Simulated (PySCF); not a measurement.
## Electronic structure of C$_{3}$H$_{12}$OSi$_{2}$ in real space

```yaml
atoms:
  - { symbol: C, position_ang: [-1.8118, 0.9766, 0.4567] }
  - { symbol: C, position_ang: [-1.6075, -0.0345, -0.6667] }
  - { symbol: Si, position_ang: [-0.4317, -1.4598, -0.2003] }
  - { symbol: C, position_ang: [1.2750, -0.7884, 0.3006] }
  - { symbol: Si, position_ang: [2.1999, 0.2300, -1.0147] }
  - { symbol: O, position_ang: [1.3019, 1.4523, -1.6032] }
  - { symbol: H, position_ang: [-2.4794, 1.7800, 0.1462] }
  - { symbol: H, position_ang: [-2.2479, 0.4941, 1.3291] }
  - { symbol: H, position_ang: [-0.8651, 1.4216, 0.7587] }
  - { symbol: H, position_ang: [-1.2236, 0.4805, -1.5481] }
  - { symbol: H, position_ang: [-2.5787, -0.4431, -0.9501] }
  - { symbol: H, position_ang: [-1.0138, -2.1944, 0.9367] }
  - { symbol: H, position_ang: [-0.3080, -2.3675, -1.3472] }
  - { symbol: H, position_ang: [1.9030, -1.6329, 0.5804] }
  - { symbol: H, position_ang: [1.1687, -0.1912, 1.2084] }
  - { symbol: H, position_ang: [3.4210, 0.7734, -0.4040] }
  - { symbol: H, position_ang: [2.4743, -0.5329, -2.2242] }
  - { symbol: H, position_ang: [0.8152, 2.0425, -1.0347] }
```

Geometry: GFN2-xTB.

Level of theory: PBE0/pcSseg-1, SCF density, gas phase, non-relativistic in PySCF 2.14.0.

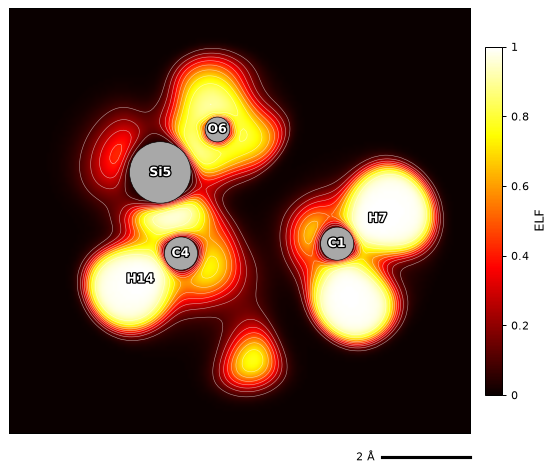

Figure 1. Electron localisation function on the plane of atoms C4, Si5 and O6. Grey discs cover the atomic cores.

Question: Read the bonding off the picture.

Answer:
- The section cuts through C, Si, O and H sites.
- Si–O (1.63 Å): the ELF peaks at about 0.85 between the atoms: a polar covalent bond.
- C–Si (1.90 Å): the ELF peaks at about 0.95 between the atoms: a covalent bond.
- C–H (1.09 Å): the ELF climbs to about 1 towards the hydrogen, as it does in any bond to H (an ordinary covalent bond to hydrogen).
- The ELF also peaks beside O6, away from the bonds: lone-pair regions.

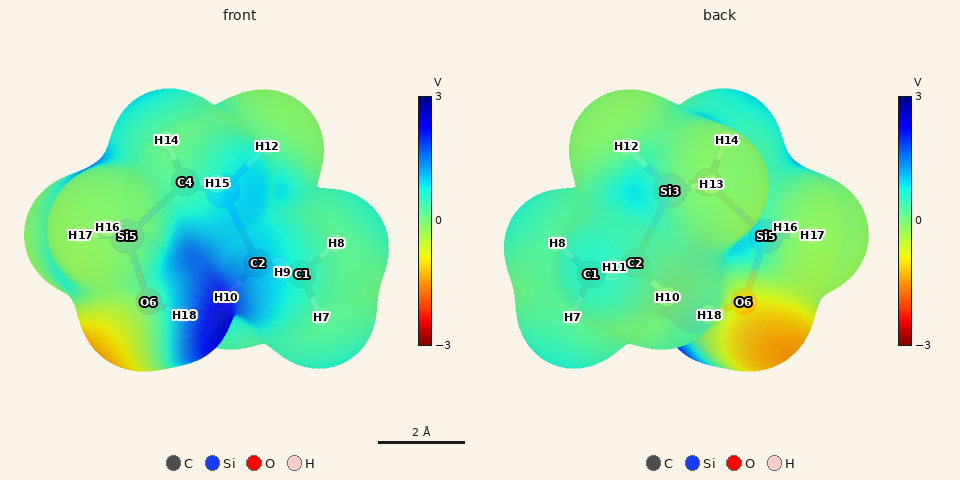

Figure 2. The electrostatic potential painted on the density surface at 0.002 e/bohr³, seen from the front and from behind; the colour scale runs from red (negative) to blue (positive).

Question: Describe the electrostatic potential map.

Answer: The most negative region (about −1.5 V) lies over O6, the most positive (about +2.4 V) over H18. O6 is a likely acceptor of a hydrogen bond.

Question: How polar is the molecule by this calculation?

Answer: Its dipole moment is 1.71 D.

Time and hardware: the PBE0/pcSseg-1 NMR shielding run behind this (18 atoms in its input) took 58 s of wall time on one thread of Arm Neoverse N1, with a peak memory of 0.81 GiB. The host was shared, so the time is rough.
